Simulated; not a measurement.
Run report: AlBNH$_{5}$O, nudged elastic band

- system: AlBNH$_{5}$O, SMILES B[NH][AlH][OH]
- method: RKS B3LYP-D4/cc-pVDZ

One setting was made poor on purpose. It belongs to a series of runs on one base structure; here: band between the two ends. Figures and captions count atoms from 1; the log counts them from 0 in places.

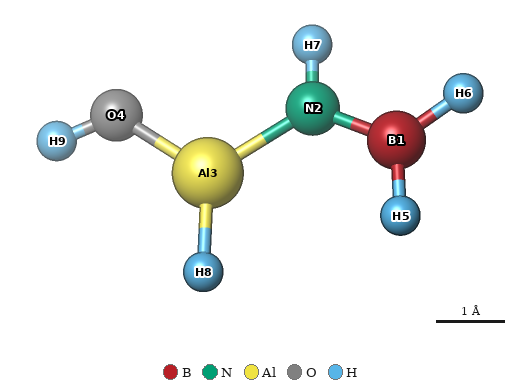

*The structure as given in the input (ball-and-stick view, seen at a tilt; atoms are numbered from 1 in the order of the input). Sticks mark near contacts.*

Bond lengths as drawn: Al–H 1.58 Å, Al–N 1.82 Å, Al–O 1.73 Å, B–H 1.21 Å, B–N 1.41 Å, H–N 1.02 Å and H–O 0.96 Å.

**Input file**
```yaml
crystal:
  periodic: [false, false, false]
  atoms:
    - { symbol: B, position_ang: [-0.289103, 1.574619, -0.921597] }
    - { symbol: "N", position_ang: [-0.379213, 0.672883, 0.154226] }
    - { symbol: Al, position_ang: [0.370517, -0.989571, 0.175734] }
    - { symbol: O, position_ang: [0.079285, -1.854704, 1.643246] }
    - { symbol: H, position_ang: [0.325564, 1.240266, -1.910131] }
    - { symbol: H, position_ang: [-0.814074, 2.662286, -0.862853] }
    - { symbol: H, position_ang: [-0.904494, 0.989946, 0.968152] }
    - { symbol: H, position_ang: [1.196824, -1.550317, -1.042822] }
    - { symbol: H, position_ang: [0.414694, -2.745397, 1.796056] }
basis:
  gaussian: { orbitals: cc-pVDZ }
hamiltonian:
  xc: b3lyp
  dispersion: d4
neb:
  order_check: false
  images: 2
  f_tol: 0.05
  max_iterations: 60
  climbing: false
  final_atoms:
    - { symbol: B, position_ang: [-0.64707436, 1.38508936, -0.01365434] }
    - { symbol: "N", position_ang: [0.15400273, 0.5063636, -0.76497936] }
    - { symbol: Al, position_ang: [0.66908673, -1.17033574, -0.23101316] }
    - { symbol: O, position_ang: [0.16829789, -1.76820665, 1.30527518] }
    - { symbol: H, position_ang: [-1.03858488, 1.02850615, 1.07722951] }
    - { symbol: H, position_ang: [-0.94513994, 2.47644122, -0.43849319] }
    - { symbol: H, position_ang: [0.45667326, 0.85369692, -1.67461733] }
    - { symbol: H, position_ang: [1.56330038, -2.08115537, -1.14982861] }
    - { symbol: H, position_ang: [-0.38056182, -1.23038849, 1.8900923] }
  initial_path:
    images:
      - { positions_ang: [[-0.289103, 1.574619, -0.921597], [-0.379213, 0.672883, 0.154226], [0.370517, -0.989571, 0.175734], [0.079285, -1.854704, 1.643246], [0.325564, 1.240266, -1.910131], [-0.814074, 2.662286, -0.862853], [-0.904494, 0.989946, 0.968152], [1.196824, -1.550317, -1.042822], [0.414694, -2.745397, 1.796056]] }
      - { positions_ang: [[-0.53616927, 1.441231, -0.91137055], [-0.07163281, 0.78096509, 0.15388584], [0.63346569, -0.89072591, 0.28194819], [-0.04964122, -1.99819742, 1.19582094], [-0.49521725, 0.87045165, -1.85294462], [-0.95308043, 2.5489771, -0.86514329], [-0.12335665, 1.31461158, 0.93727991], [1.85161077, -1.27865946, -0.41735145], [-0.25597882, -2.78864263, 1.47788603]] }
      - { positions_ang: [[-0.65549306, 1.37805445, -0.608723], [0.10610576, 0.72545862, -0.15251595], [0.73298893, -0.95098082, 0.1463658], [-0.01997025, -1.96936497, 1.083164], [-0.94993355, 0.79986503, -0.85715779], [-0.99676907, 2.48702884, -0.72369002], [0.33036577, 1.26919522, 0.0563568], [1.97376956, -1.45560558, -0.45302032], [-0.52106409, -2.28363979, 1.50923147]] }
      - { positions_ang: [[-0.64707436, 1.38508936, -0.01365434], [0.15400273, 0.5063636, -0.76497936], [0.66908673, -1.17033574, -0.23101316], [0.16829789, -1.76820665, 1.30527518], [-1.03858488, 1.02850615, 1.07722951], [-0.94513994, 2.47644122, -0.43849319], [0.45667326, 0.85369692, -1.67461733], [1.56330038, -2.08115537, -1.14982861], [-0.38056182, -1.23038849, 1.8900923]] }
```

Machine: 1 thread of Intel Xeon (Sapphire Rapids), 64 GiB of memory available, shared host.

Run as:
```bash
dft run input.yaml --threads 1 --pin off --max-ram 2048MiB --backend cpu --events-out ev --progress --plain --runs-dir out
```

**The program's output**
```
Engine: dft, x86_64-unknown-linux-gnu
Functional definition: B3LYP
  parameter a0 = 0.2
  parameter ax = 0.72
  parameter ac = 0.81
  exchange = (1 - a0 - ax)*slater_x + ax*b88_x + a0*exact_x
  correlation = (1 - ac)*vwn_rpa_c + ac*lyp_c
906 factors; integrals over basis functions are off by at most 2.7e-4 eV
mean field evaluation 1: about -10884.3272 eV, gradient 7.6e1 eV
mean field evaluation 2: about -10852.8028 eV, gradient 1.4e2 eV
mean field evaluation 4: about -10895.1718 eV, gradient 1.0e1 eV
mean field evaluation 8: about -10895.4063 eV, gradient 5.1e-1 eV
mean field evaluation 16: about -10895.4070 eV, gradient 1.3e-5 eV
mean field -10895.40704516 eV, -400.3988237376 hartree, gradient 1.3e-5 eV, S^2 0.000000; 0 other end points of the search recorded, 0 dependent functions left out
the calculation of the forces begins
reference -10895.40731688 eV, -400.3988337231 hartree; 19, 19 occupied and 66, 66 virtual orbitals, 906 factors
906 factors; integrals over basis functions are off by at most 3.9e-4 eV
mean field evaluation 32: about -10895.3984 eV, gradient 5.9e-5 eV
mean field -10895.39839300 eV, -400.3985057763 hartree, gradient 5.9e-5 eV, S^2 0.000000; 0 other end points of the search recorded, 0 dependent functions left out
[... from here on the field's lines of each further geometry are left out, up to the last ...]
NEB iter   1: max|band force component| = 7.429e1 eV/Å  barrier→ = 28.0210 eV  barrier← = 28.0206 eV  Δτ_max = 0.1987 Å  (101 SCF iters)
NEB iter   2: max|band force component| = 1.524e1 eV/Å  barrier→ = 9.2930 eV  barrier← = 9.2926 eV  Δτ_max = 0.1914 Å  (63 SCF iters)
NEB iter   3: max|band force component| = 8.872e0 eV/Å  barrier→ = 5.2964 eV  barrier← = 5.2960 eV  Δτ_max = 0.1938 Å  (58 SCF iters)
NEB iter   4: max|band force component| = 4.819e0 eV/Å  barrier→ = 2.5161 eV  barrier← = 2.5157 eV  Δτ_max = 0.1911 Å  (59 SCF iters)
NEB iter   5: max|band force component| = 2.230e0 eV/Å  barrier→ = 1.0275 eV  barrier← = 1.0272 eV  Δτ_max = 0.1925 Å  (57 SCF iters)
NEB iter   6: max|band force component| = 1.026e0 eV/Å  barrier→ = 0.3806 eV  barrier← = 0.3803 eV  Δτ_max = 0.2000 Å  (57 SCF iters)
NEB iter   7: max|band force component| = 7.941e-1 eV/Å  barrier→ = 0.2599 eV  barrier← = 0.2595 eV  Δτ_max = 0.0701 Å  (54 SCF iters)
NEB iter   8: max|band force component| = 3.954e-1 eV/Å  barrier→ = 0.2311 eV  barrier← = 0.2308 eV  Δτ_max = 0.1995 Å  (58 SCF iters)
NEB iter   9: max|band force component| = 2.945e-1 eV/Å  barrier→ = 0.1720 eV  barrier← = 0.1716 eV  Δτ_max = 0.1527 Å  (56 SCF iters)
NEB iter  10: max|band force component| = 1.867e-1 eV/Å  barrier→ = 0.1476 eV  barrier← = 0.1473 eV  Δτ_max = 0.0399 Å  (58 SCF iters)
NEB iter  11: max|band force component| = 5.534e-2 eV/Å  barrier→ = 0.1434 eV  barrier← = 0.1430 eV  Δτ_max = 0.0361 Å  (60 SCF iters)
NEB iter  12: max|band force component| = 3.087e-1 eV/Å  barrier→ = 0.1484 eV  barrier← = 0.1480 eV  Δτ_max = 0.0180 Å  (59 SCF iters)
the calculation of the forces begins
reference -10895.26730150 eV, -400.3936882527 hartree; 19, 19 occupied and 66, 66 virtual orbitals, 906 factors
906 factors; integrals over basis functions are off by at most 7.0e-4 eV
mean field evaluation 256: about -10895.0179 eV, gradient 1.0e1 eV
mean field -10895.26130082 eV, -400.3934677318 hartree, gradient 6.9e-6 eV, S^2 0.000000; 1 other end points of the search recorded, 0 dependent functions left out
the calculation of the forces begins
reference -10895.26157231 eV, -400.3934777087 hartree; 19, 19 occupied and 66, 66 virtual orbitals, 906 factors
NEB iter  13: max|band force component| = 4.380e-2 eV/Å  barrier→ = 0.1425 eV  barrier← = 0.1421 eV  Δτ_max = 0.0000 Å  (103 SCF iters)
```

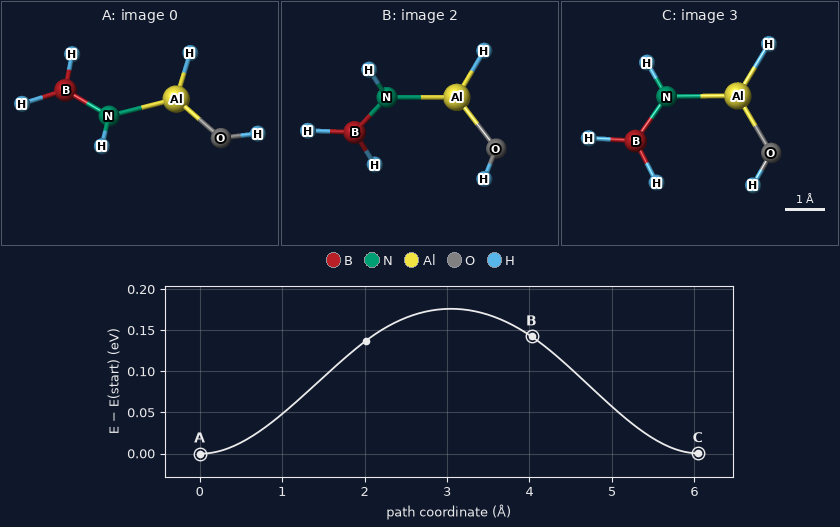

*Images of the last band (counted from 0; ball-and-stick, seen on its broad side) above the energy along the path; the line is a cubic interpolation that uses the forces.*

The highest image is number 2, 0.142 eV above the start and 0.142 eV above the end; start and end have the same energy. The path is 6.04 Å long. The band converged in 13 iterations.

```
Total energy: -10895.49072196 eV, -400.4018988032 hartree
Atom 0 at    -0.795706     1.233493    -0.578510 Å, force    -0.026050     0.009382     0.052232 eV/Å
Atom 1 at     0.386686     0.841812     0.066837 Å, force    -0.013920    -0.001916    -0.017896 eV/Å
Atom 2 at     0.841475    -0.940811     0.084076 Å, force     0.019473    -0.008284     0.004781 eV/Å
Atom 3 at    -0.071360    -2.100525     0.972961 Å, force     0.000666    -0.008964    -0.026698 eV/Å
Atom 4 at    -1.535642     0.361060    -0.988536 Å, force    -0.016744    -0.013014     0.005012 eV/Å
Atom 5 at    -1.081735     2.397168    -0.734817 Å, force     0.000643    -0.002978    -0.003863 eV/Å
Atom 6 at     1.011858     1.589067     0.362943 Å, force     0.028780    -0.002162    -0.023111 eV/Å
Atom 7 at     2.084184    -1.502856    -0.696065 Å, force     0.036299    -0.001767     0.017480 eV/Å
Atom 8 at    -0.839759    -1.878397     1.511121 Å, force    -0.029146     0.029702    -0.007938 eV/Å
Dipole moment:     0.132279     0.192230     0.248508 e Å
this run last wrote the band of iteration 13 to [file]
```

**The last band as extended XYZ (Å, eV, eV/Å)**
```
9
Properties=species:S:1:pos:R:3:forces:R:3 image=0 energy=-10895.63292
B    -0.2891    1.5746   -0.9216    0.0037  -0.0080  -0.0004
N    -0.3792    0.6729    0.1542   -0.0023   0.0121  -0.0071
Al    0.3705   -0.9896    0.1757    0.0043  -0.0094  -0.0002
O     0.0793   -1.8547    1.6432    0.0009   0.0053  -0.0069
H     0.3256    1.2403   -1.9101   -0.0031   0.0010   0.0058
H    -0.8141    2.6623   -0.8629    0.0015  -0.0004  -0.0026
H    -0.9045    0.9899    0.9682   -0.0015  -0.0014   0.0044
H     1.1968   -1.5503   -1.0428   -0.0055   0.0045   0.0075
H     0.4147   -2.7454    1.7961    0.0020  -0.0036  -0.0005
9
Properties=species:S:1:pos:R:3:forces:R:3 image=1 energy=-10895.49596
B    -0.4945    1.3658   -0.8693    0.0389   0.0180  -0.0014
N     0.0545    0.9321    0.3426   -0.0129   0.0174  -0.0034
Al    0.6034   -0.8126    0.2777   -0.0229  -0.0153  -0.0157
O    -0.3011   -1.9044    1.2648   -0.0130   0.0218   0.0277
H    -0.3903    0.6117   -1.8233    0.0246   0.0107  -0.0060
H    -1.0577    2.4260   -0.9958   -0.0083  -0.0017   0.0006
H    -0.0695    1.5141    1.1668   -0.0224  -0.0116   0.0066
H     1.8099   -1.2758   -0.6227   -0.0234  -0.0091  -0.0229
H    -0.1547   -2.8569    1.2591    0.0393  -0.0300   0.0145
9
Properties=species:S:1:pos:R:3:forces:R:3 image=2 energy=-10895.49045
B    -0.7957    1.2335   -0.5785   -0.0261   0.0094   0.0522
N     0.3867    0.8418    0.0668   -0.0139  -0.0019  -0.0179
Al    0.8415   -0.9408    0.0841    0.0195  -0.0083   0.0048
O    -0.0714   -2.1005    0.9730    0.0007  -0.0090  -0.0267
H    -1.5356    0.3611   -0.9885   -0.0167  -0.0130   0.0050
H    -1.0817    2.3972   -0.7348    0.0006  -0.0030  -0.0039
H     1.0119    1.5891    0.3629    0.0288  -0.0022  -0.0231
H     2.0842   -1.5029   -0.6961    0.0363  -0.0018   0.0175
H    -0.8398   -1.8784    1.5111   -0.0291   0.0297  -0.0079
9
Properties=species:S:1:pos:R:3:forces:R:3 image=3 energy=-10895.63257
B    -0.6471    1.3851   -0.0137    0.0010  -0.0020  -0.0002
N     0.1540    0.5064   -0.7650   -0.0004   0.0016  -0.0011
Al    0.6691   -1.1703   -0.2310    0.0008  -0.0008  -0.0010
O     0.1683   -1.7682    1.3053   -0.0003   0.0003   0.0012
H    -1.0386    1.0285    1.0772   -0.0003   0.0007   0.0000
H    -0.9451    2.4764   -0.4385    0.0000   0.0006   0.0010
H     0.4567    0.8537   -1.6746   -0.0003  -0.0010  -0.0001
H     1.5633   -2.0812   -1.1498   -0.0003   0.0010   0.0008
H    -0.3806   -1.2304    1.8901   -0.0001  -0.0004  -0.0006
```

**Results in brief**

```json
{"quantity": "outcome", "value": "converged"}
{"quantity": "highest image above the start", "value": "0.142 eV"}
{"quantity": "highest image above the end", "value": "0.142 eV"}
{"quantity": "wall time", "value": "72 s"}
{"quantity": "peak memory", "value": "0.26 GiB"}
```

A deliberately poor setting: few images. Whether the highest image is a saddle point, and of what order, was not checked.
